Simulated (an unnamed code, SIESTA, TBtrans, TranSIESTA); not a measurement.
# Bi chain with one Se atom in line (relaxed at zero bias, lead layers held): electron transport, part 4 of 4

Aim: how much does the transmission of Bi chain with one Se atom in line (relaxed at zero bias, lead layers held) hang on the level of theory? The current runs along the third cell vector; the first and last atoms are layers of the leads.

SIESTA 5.4.2, the unnamed code, TranSIESTA 5.4.2 and TBtrans 5.4.2; PBE, numerical atomic orbitals (DZP), PseudoDojo norm-conserving files converted to PSML; other levels are named step by step (the session's first sound run).

So far, transmission at the Fermi level: step 6 (transmission at zero bias, case PBE, DZP) 2.27; step 8 (case periodic cell) 2.26; step 10 (case basis DZ) 2.38; step 12 (LDA PseudoDojo norm-conserving, case functional LDA) 2.32.

## (13) Self-consistent junction, 0 V, case basis SZ

This step: PBE, numerical atomic orbitals (SZ), PseudoDojo norm-conserving files converted to PSML; open system by non-equilibrium Green functions (TranSIESTA 5.4.2).

Changed here: basis SZ. A smaller basis is cheaper as a rule and a larger one more complete; the conductance shows what that is worth. The electrode was run again at this level first.

DEV.fdf

```
SystemLabel DEV
NumberOfAtoms 11
NumberOfSpecies 2
%block ChemicalSpeciesLabel
  1 83 Bi
  2 34 Se
%endblock ChemicalSpeciesLabel
LatticeConstant 1.0 Ang
%block LatticeVectors
  9.000000 0.000000 0.000000
  0.000000 9.000000 0.000000
  0.000000 0.000000 31.204600
%endblock LatticeVectors
AtomicCoordinatesFormat Ang
%block AtomicCoordinatesAndAtomicSpecies
  4.500000 4.500000 1.450000 1
  4.500000 4.500000 4.350000 1
  4.500000 4.500000 7.250000 1
  4.500000 4.500000 10.125753 1
  4.500000 4.500000 12.938399 1
  4.500000 4.500000 15.602300 2
  4.500000 4.500000 18.266203 1
  4.500000 4.500000 21.078847 1
  4.500000 4.500000 23.954600 1
  4.500000 4.500000 26.854600 1
  4.500000 4.500000 29.754600 1
%endblock AtomicCoordinatesAndAtomicSpecies
XC.Functional GGA
XC.Authors PBE
PAO.BasisSize SZ
PAO.EnergyShift 0.01 Ry
PAO.SplitNorm 0.15
Mesh.Cutoff 250 Ry
ElectronicTemperature 300 K
Spin non-polarized
MaxSCFIterations 200
SCF.MustConverge true
SCF.DM.Tolerance 0.002
SCF.H.Tolerance 0.03 eV
TS.SCF.DM.Tolerance 0.0001
TS.SCF.H.Tolerance 2.205e-04 Ry
SCF.Mixer.Method Pulay
SCF.Mixer.Weight 0.1
SCF.Mixer.History 10
WriteMullikenPop 1
%block kgrid.MonkhorstPack
  1 0 0 0.0
  0 1 0 0.0
  0 0 5 0.0
%endblock kgrid.MonkhorstPack
%block TS.Elecs
  Left
  Right
%endblock TS.Elecs
%block TS.Elec.Left
  HS ELEC.TSHS
  DM-init bulk
  chemical-potential Left
  semi-inf-direction -A3
  electrode-position 1
  bulk true
  Eta 0.0001 eV
  Out-of-core true
  tbt.Out-of-core false
%endblock TS.Elec.Left
%block TS.Elec.Right
  HS ELEC.TSHS
  DM-init bulk
  chemical-potential Right
  semi-inf-direction +A3
  electrode-position end -1
  bulk true
  Eta 0.0001 eV
  Out-of-core true
  tbt.Out-of-core false
%endblock TS.Elec.Right
%block TS.ChemPots
  Left
  Right
%endblock TS.ChemPots
%block TS.ChemPot.Left
  mu V/2
  contour.eq
    begin
      C-Left
      T-Left
    end
%endblock TS.ChemPot.Left
%block TS.Contour.C-Left
  part circle
  from -70.0 eV + V/2 to -10 kT + V/2
  points 40
  method g-legendre
%endblock TS.Contour.C-Left
%block TS.Contour.T-Left
  part tail
  from prev to inf
  points 10
  method g-fermi
%endblock TS.Contour.T-Left
%block TS.ChemPot.Right
  mu -V/2
  contour.eq
    begin
      C-Right
      T-Right
    end
%endblock TS.ChemPot.Right
%block TS.Contour.C-Right
  part circle
  from -70.0 eV - V/2 to -10 kT - V/2
  points 40
  method g-legendre
%endblock TS.Contour.C-Right
%block TS.Contour.T-Right
  part tail
  from prev to inf
  points 10
  method g-fermi
%endblock TS.Contour.T-Right
TS.Elecs.Neglect.Principal true
TS.Contours.Eq.Pole 2.5 eV
%block TS.Contours.nEq
  neq
%endblock TS.Contours.nEq
%block TS.Contour.nEq.neq
  part line
  from -|V|/2 - 5 kT to |V|/2 + 5 kT
  delta 0.02 eV
  method mid-rule
%endblock TS.Contour.nEq.neq
SaveElectrostaticPotential true
DM.UseSaveDM true
SolutionMethod transiesta
TS.Voltage 0 eV
TS.SCF.dQ.Converge false
TS.Contours.nEq.Eta 0.005 eV
```

The run is started by

```console
$ OMP_NUM_THREADS=1 mpirun -n 2 siesta DEV.fdf > sz.scf0.out
```

What it wrote:

```text
[...]
initatomlists: Number of atoms, orbitals, and projectors:     11    99   198
siesta: k-grid: Number of k-points = 3
ts: Voltage                                         =    0.0000 Volts
Attempting to read DM, EDM from TSDE file... Failed...
Attempting to read DM from file... Failed...
InitMesh: MESH = 90 x 90 x 300 = 2430000
[...]
iscf     Eharris(eV)        E_KS(eV)     FreeEng(eV)     dDmax    Ef(eV) dHmax(eV)
[...]
ts-scf:    8   -29552.336393   -29552.351037   -29552.351037  0.002274 -3.691767  0.022248
[...]
mix: Pulay -- inversion failed, > SVD [rank/size] 6 / 9
ts-q:    75.421    44.431     0.577    44.431     0.577  0.708E-02
ts-scf:   11   -29552.355663   -29552.355700   -29552.355700  0.000004 -3.691767  0.000033
[...]
SCF Convergence by DM+H criterion
max |DM_out - DM_in|         :     0.0000040427
max |H_out - H_in|      (eV) :     0.0000325408
     Q(TS) - Q(dev)          :     0.0070816144
SCF cycle converged after 11 iterations
Total charge                  [Q]  :    166.00708
Excess charge                [dQ]  :  7.08161E-03
siesta:         Total =  -25588.759534
siesta:         Fermi =      -3.691767
dhscf: Vacuum level (max, mean) =    0.257272    0.059774 eV
Job completed
```

Hardware: 2 MPI ranks of Arm Neoverse V1, shared host.

The open region is not held to a fixed charge; it ends 0.0071 electron over neutrality, which is small.

## (14) Transmission at zero bias, case basis SZ

This step: PBE, numerical atomic orbitals (SZ), PseudoDojo norm-conserving files converted to PSML; open system by non-equilibrium Green functions (TBtrans 5.4.2).

TBT.fdf

```
TS.Voltage 0 eV
%block TBT.k
  1 0 0 0.0
  0 1 0 0.0
  0 0 1 0.0
%endblock TBT.k
%block TBT.Contour.line
  from -2.0125 eV to 2.0125 eV
  delta 0.025 eV
  method mid-rule
%endblock TBT.Contour.line
TBT.T.Bulk true
TBT.DOS.Gf true
TBT.T.Eig 3
TBT.Elecs.Eta 0.0001 eV
TBT.DOS.A true
TBT.Current.Orb true
%include DEV.fdf
```

The run is started by

```console
$ OMP_NUM_THREADS=1 mpirun -n 2 tbtrans TBT.fdf > sz.tbt0.out
```

What it wrote:

```text
[set-up: chosen lines alone; mixer, timer, moment and ruler lines and repeats of a warning are left out throughout]
                           *  WELCOME TO TBtrans  *
reinit: Reading from file TBT.fdf
reinit: System Label: DEV
tbt: Number of transport k-points = 1
tbt: Electronic temperature (reference)             =  300.0000 K
tbt: No applied bias
tbt:           >> Electrodes <<
tbt: >> Left
tbt:   Chemical shift                               =    0.000000 eV
tbt:   Electronic temperature                       =  300.000000 K
[...]
tbt:   Electronic temperature                       =  300.000000 K
tbt:   Electrode self-energy imaginary Eta          =  0.1000E-03 eV
ts:              >> TBtrans contour <<
 Left principal cell is perfect!
 Right principal cell is perfect!
Region (5): [A]-device
  [ 4 -- 8 ]
  [ 1 -- 3 ]
  [ 4 -- 5 ]
  [ 9 -- 11 ]
  [ 7 -- 8 ]
Region (3): [TRI] device region
tbt: Estimated file size of DEV.TBT.nc: 957.590 kB
[...]
Currents (ensure entire Fermi function window):
Left -> Right, V [V] / I [A]:  0.00000     V /  0.00000     A
Left -> Right, V [V] / P [W]:  0.00000     V /  0.00000     W
```

One spin. The transmission by energy, zero at the Fermi level:

```tsv
energy (eV)	transmission
-2.0000	0.895
-1.7500	0.905
-1.5000	2.42
-1.2500	2.69
-1.0000	2.63
-0.7500	2.57
-0.5000	2.52
-0.2500	2.48
0.0000	2.44
0.2500	2.38
0.5000	2.30
0.7500	2.22
1.0000	2.15
1.2500	2.12
1.5000	2.15
1.7500	0.848
2.0000	0.847
```

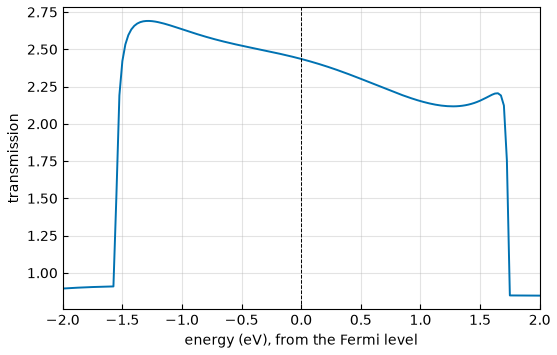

Transmission, plotted against energy.

The conductance is 2.43 G0, 7.4 % over that of the case PBE, DZP. The largest eigenchannels at the Fermi level pass 0.89, 0.77 and 0.77.

## (15) Levels compared

This step: transmission of one junction over levels of basis, functional and code (SIESTA post-processed).

The levels are set side by side. They share one geometry, unless a row names other leads, so they differ by the settings that each row names.

Ladder, by row:

```tsv
level	program	T at E_F, sum over listed spins	conductance (G0)	r.m.s. of T(E) from the first row
PBE, DZP	TBtrans	2.268	2.268	0
periodic cell	TBtrans	2.257	2.256	0.1421
basis DZ	TBtrans	2.378	2.378	0.3077
functional LDA	TBtrans	2.322	2.322	0.04241
basis SZ	TBtrans	2.435	2.435	0.389
```

1e-10 stands for smaller values and for energies where a level's lead has no channel. Transmission against energy, zero at the Fermi level:

```tsv
energy (eV)	PBE, DZP	periodic cell	basis DZ	functional LDA	basis SZ
-2.000	0.899	0.914	0.911	0.904	0.895
-1.500	0.918	0.922	1.90	0.923	2.42
-1.350	2.08	2.53	2.54	2.03	2.68
-1.225	2.36	2.46	2.57	2.35	2.69
-1.000	2.43	2.34	2.54	2.45	2.63
-0.500	2.37	2.27	2.45	2.42	2.52
0.000	2.27	2.26	2.38	2.32	2.44
0.500	2.15	2.17	2.27	2.20	2.30
1.000	2.10	2.09	2.14	2.14	2.15
1.500	2.29	2.18	2.18	2.33	2.15
1.750	2.61	2.27	0.875	2.70	0.848
1.775	2.63	2.11	0.875	2.59	0.848
2.000	0.876	0.873	0.874	0.882	0.847
```

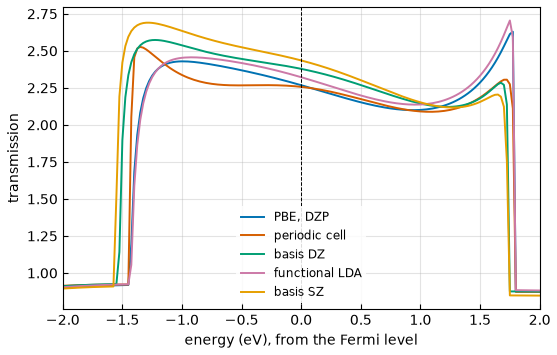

Transmission, plotted against energy.

## (16) Results

| Property | Result |
| --- | --- |
| conductance, PBE, DZP | 2.27 G₀ |
| conductance, periodic cell | 2.26 G₀ |
| conductance, basis DZ | 2.38 G₀ |
| conductance, functional LDA | 2.32 G₀ |
| conductance, basis SZ | 2.43 G₀ |
| largest force component left on a free atom in the relaxation shown, at its settings | 0.00895 eV/Å |

The conductance is 2.27 G0 by PBE, DZP and spans 2.26 (periodic cell) to 2.43 G0 (basis SZ) over the 5 levels of the ladder counted here; side tests aren't counted. So the choice hardly matters here. In the case PBE, DZP the junction passes 76 % of what the lead's channels allow. The leads are evenly spaced chains of single atoms, an idealisation: real ones can dimerise or buckle, and some carry moments. Spin-orbit coupling is left out. Of the session's 21 records, 7 are not shown: repeated electrode runs and relaxations, cycles of the same form as earlier ones, some side tests of settings, or summaries that rest on unsound runs.

[Logs are printed without paths, hosts, clocks, repeated set-up lines and the standing remarks that a program may print on its own settings, such as how far it seeks lower states.]

[Hosts, paths, dates, database ids (printed as entryN), source tags and the programs' standing remarks are cut or masked in the printed files.]

[The hand estimate by Mott's formula is printed only where it lies within 25 % of the full integral.]
